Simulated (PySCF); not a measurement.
```xyz
14

Al   -0.9666   -0.2326    0.0539
C    -2.8444   -0.6577    0.1489
O    -0.2161    0.5519   -1.2784
Si    1.3753    0.9656   -1.4762
O     2.2145    0.4859   -0.1196
Si    1.8024   -0.2505    1.3163
O     0.1781   -0.5691    1.2909
H    -3.4117    0.2053    0.5356
H    -3.0362   -1.5064    0.8227
H    -3.2537   -0.8956   -0.8450
H     1.9419    0.2659   -2.6614
H     1.5035    2.4412   -1.6252
H     2.5700   -1.5196    1.4411
H     2.1237    0.6719    2.4398
```

Geometry: PBE0-D3(BJ)/def2-SVP.

These are results of CAM-B3LYP/def2-SVPD, SCF density, gas phase in PySCF, not measurements.

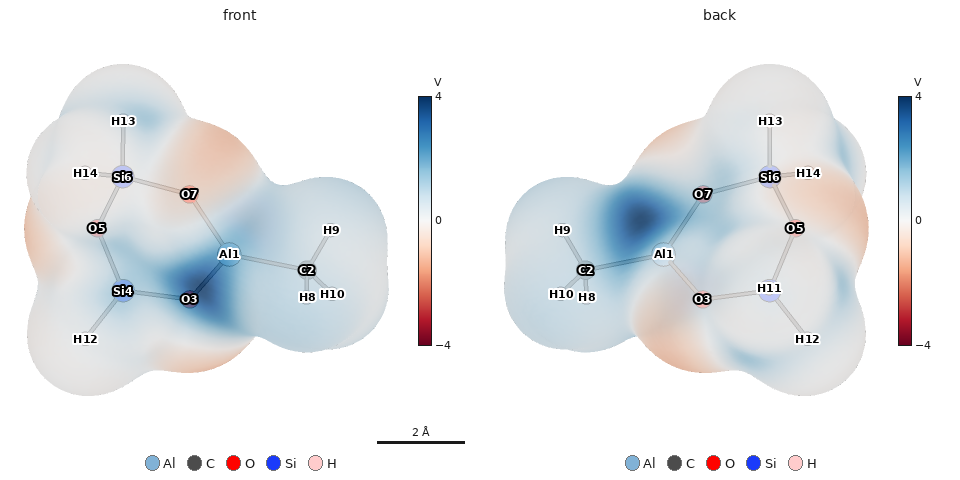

CH7AlO3Si2 ((Me)1Al(OSiH2)2O). The molecular electrostatic potential painted on the density surface at 0.002 e/bohr³, seen from the front and from behind; red is negative and blue positive.

Where is the surface potential most negative and most positive?

Answer. The most negative region (about −1.1 V) lies over O3, O5 and O7, the most positive (about +3.7 V) over Al1.

How polar is the molecule by this calculation?

Answer. Its dipole moment is 1.70 D.

Cost: the TDDFT CAM-B3LYP/def2-SVPD run behind this (14 atoms in its input) took 9.2 min (wall time) on one thread of Intel Xeon at 2.5 GHz, with a peak memory of 1.3 GiB. The host was shared with other jobs.
